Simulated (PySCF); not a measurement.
C₄H₆F₄

| atom | x (Å) | y (Å) | z (Å) |
| --- | --- | --- | --- |
| C | -0.6292 | 1.3103 | 0.2957 |
| C | -0.0240 | -0.0834 | 0.3794 |
| F | -0.1457 | -0.5479 | 1.6791 |
| C | 1.4638 | -0.0785 | 0.0126 |
| F | 1.9409 | -1.3540 | -0.1178 |
| C | -0.7804 | -1.0884 | -0.5130 |
| F | -0.5796 | -0.7803 | -1.8145 |
| F | -2.1107 | -1.0129 | -0.3057 |
| H | -0.6057 | 1.6634 | -0.7313 |
| H | -0.0718 | 1.9937 | 0.9305 |
| H | -1.6613 | 1.2733 | 0.6367 |
| H | 1.6204 | 0.4254 | -0.9450 |
| H | 2.0396 | 0.4032 | 0.8082 |
| H | -0.4568 | -2.1243 | -0.3371 |

Geometry: GFN2-xTB.

Method: PBE0/pcSseg-1, SCF density, gas phase, non-relativistic in PySCF 2.14.0.

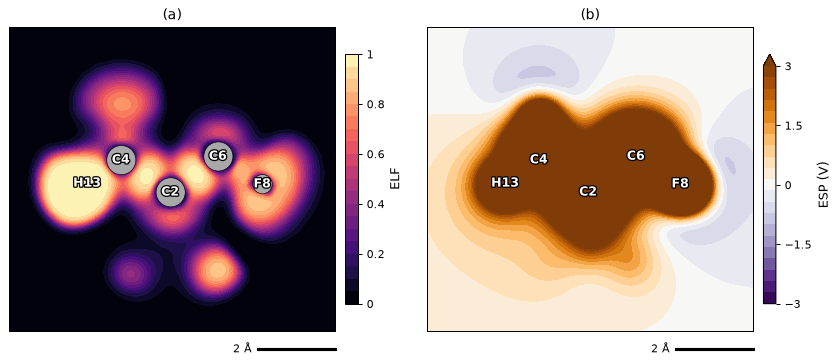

Figure 1. (a) ELF; (b) electrostatic potential on the plane of atoms C2, C6 and F8. Grey discs cover the atomic cores in the ELF map.

Q: What do the fields say about this system?

A: The section cuts through C, F and H sites. C–F (1.35 Å): the ELF peaks at about 0.85 between the atoms; a shared but strongly polarised pair. C–C (1.53 Å): the ELF peaks at about 0.95 between the atoms: a shared electron pair. C–H (1.09 Å): the ELF climbs to about 1 towards the hydrogen, as it does in any bond to H: a covalent bond by its length. The ELF also peaks beside F8, away from the bonds: lone-pair regions. In this plane, outside the dense part of the molecule, the potential is most negative (−0.8 V) near F5, which lies off the plane.

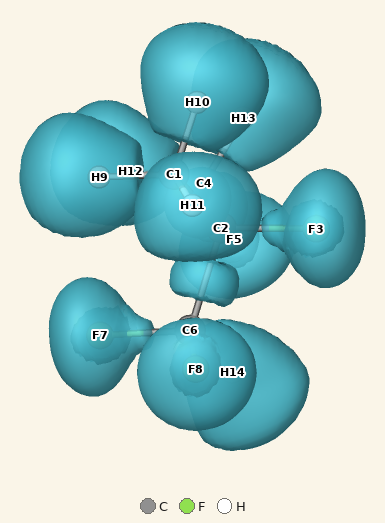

Figure 2. Isosurface of the ELF at 0.75 (cyan), seen at an oblique angle. Only the valence region is drawn (cores and ρ < 0.01 e/Å³ removed).

Q: Identify the bonds, lone pairs and shells in this picture.

A: At this value the surface marks out three regions between bonded C–C atoms (shared pairs), six regions around hydrogen nuclei and four regions on F in which the atom's valence shell and bonds are merged. Along the contacts the grid gives the following. C–C (1.52 Å): the ELF peaks at about 0.95 between the atoms: a covalent bond.

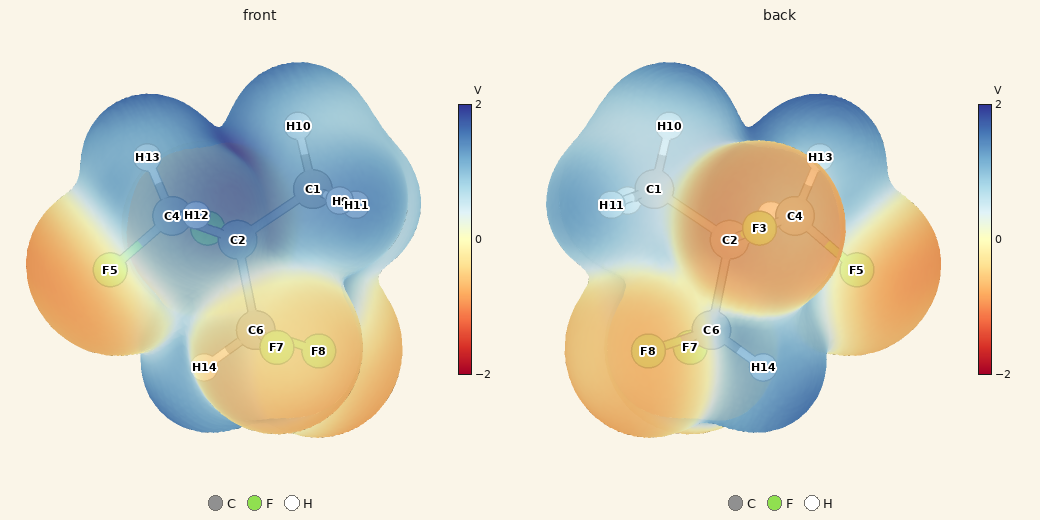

Figure 3. The molecular electrostatic potential painted on the density surface at 0.004 e/bohr³, seen from the front and from behind; the colour scale runs from red (negative) to blue (positive).

Q: Describe the electrostatic potential map.

A: The most negative region (about −0.9 V) lies over F3 and F5, the most positive (about +1.8 V) over C1 and C4.

Q: What dipole moment does the calculation give?

A: Its dipole moment is 2.25 D.

Time and hardware: the PBE0/pcSseg-1 NMR shielding run behind this (14 atoms in its input) took 22 s on one thread of Arm Neoverse V2, with a peak memory of 0.92 GiB. The host was shared with other jobs.
